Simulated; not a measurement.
## Electronic structure of ClH5Si2 in real space

```json
{"atom": "Si", "x (Å)": "-1.2485", "y (Å)": "0.5230", "z (Å)": "-0.2777"}
{"atom": "Si", "x (Å)": "0.8919", "y (Å)": "-0.0441", "z (Å)": "0.6292"}
{"atom": "H", "x (Å)": "-0.1615", "y (Å)": "-0.7478", "z (Å)": "-0.5238"}
{"atom": "H", "x (Å)": "-2.1762", "y (Å)": "-0.6515", "z (Å)": "-0.2946"}
{"atom": "Cl", "x (Å)": "-1.1789", "y (Å)": "1.1831", "z (Å)": "-2.2534"}
{"atom": "H", "x (Å)": "1.9421", "y (Å)": "-0.9208", "z (Å)": "0.0344"}
{"atom": "H", "x (Å)": "1.5245", "y (Å)": "1.2910", "z (Å)": "0.7866"}
{"atom": "H", "x (Å)": "0.4065", "y (Å)": "-0.6330", "z (Å)": "1.8992"}
```

A transition-state structure; geometry: PBE0-D4/def2-TZVP.

The calculation used an electronic-structure code, RKS PBE0-D4/def2-TZVPP.

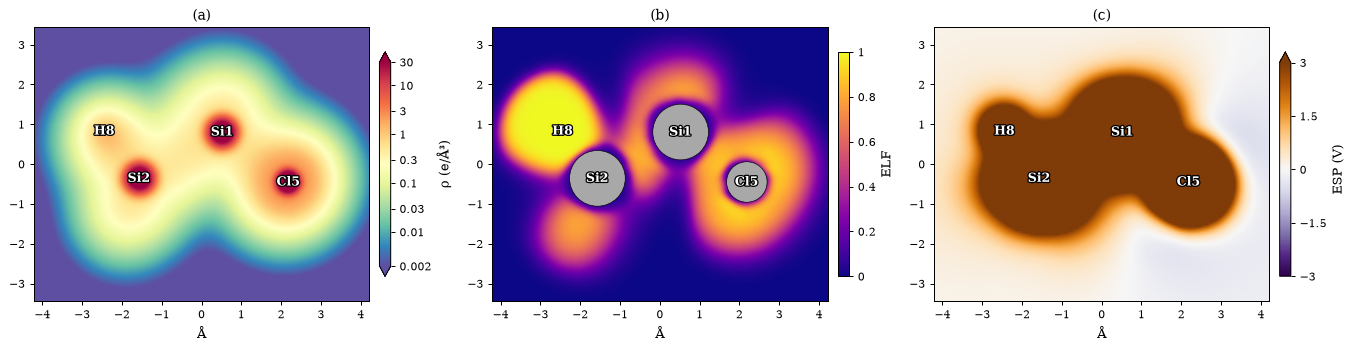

Figure 1. (a) electron density; (b) ELF; (c) molecular electrostatic potential on the plane of atoms Si2, Si1 and Cl5. Grey discs cover the atomic cores in the ELF map.

Question: Read the bonding off the picture.

Answer: Atoms in the plane: Si, Cl and H.
Si–Cl (2.08 Å): ρ is about 0.85 e/Å³ halfway; the ELF peaks at about 0.85 between the atoms, as expected for a polar covalent bond.
Si–Si (2.39 Å): ρ at the midpoint is about 0.48 e/Å³; the ELF peaks at about 0.80 between the atoms (a covalent bond).
Si–H (1.48 Å): ρ is about 0.81 e/Å³ halfway; the ELF climbs to about 1 towards the hydrogen, as it does in any bond to H.
The ELF also peaks beside Cl5, away from the bonds: lone-pair regions.
In this plane, outside the dense part of the molecule, the potential is most negative (−0.5 V) near Cl5.

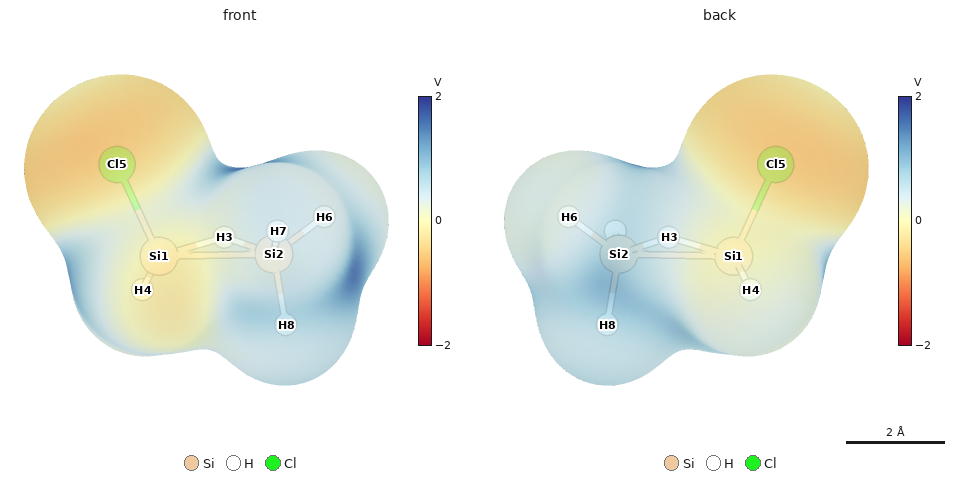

Figure 2. The molecular electrostatic potential painted on the density surface at 0.002 e/bohr³, seen from the front and from behind; the colour scale runs from red (negative) to blue (positive).

Question: Describe the electrostatic potential map.

Answer: The most negative region (about −0.6 V) lies over Cl5, the most positive (about +1.6 V) over Si2.

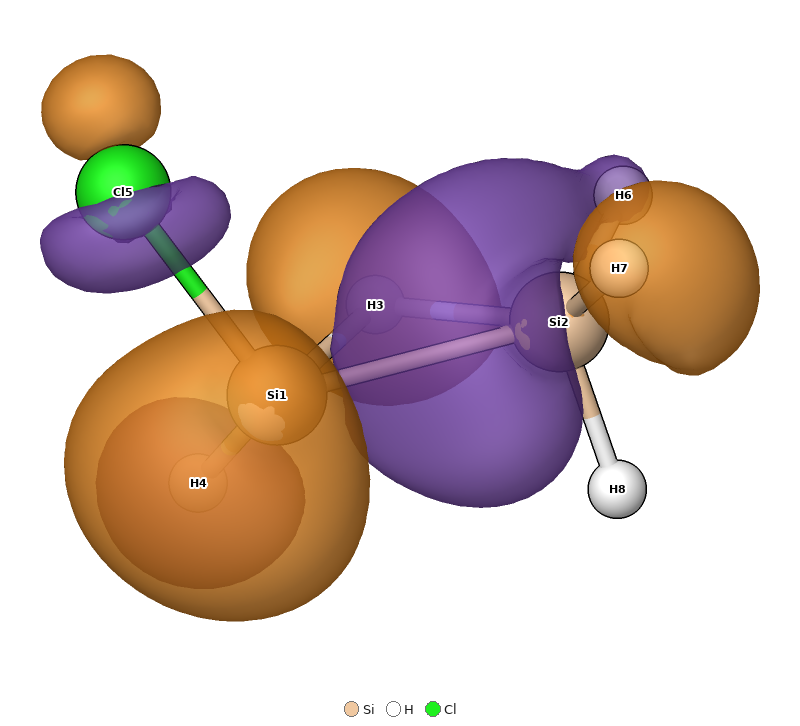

Figure 3. The LUMO at ±0.1 Å⁻³ᐟ² (orange and purple are the two phases), seen at a tilt.

Question: Where does this orbital lie, and at what energy?

Answer: It lies mainly on Si1 (about 40 %), Si2 (about 25 %), H3 (about 10 %), H4 (about 5 %), Cl5 (about 5 %) and H7 (about 5 %). Its energy is −1.44 eV.

Timing: the PBE0-D4/def2-TZVPP run behind this (8 atoms in its input) took 2.6 s of wall time on 2 threads of Intel Xeon Platinum 8488C. Launch command: `dft run in.yaml --threads 2 --pin off --events-out ev --progress --plain --max-ram 4352MiB`. The host was shared with other jobs. The program was a development build.
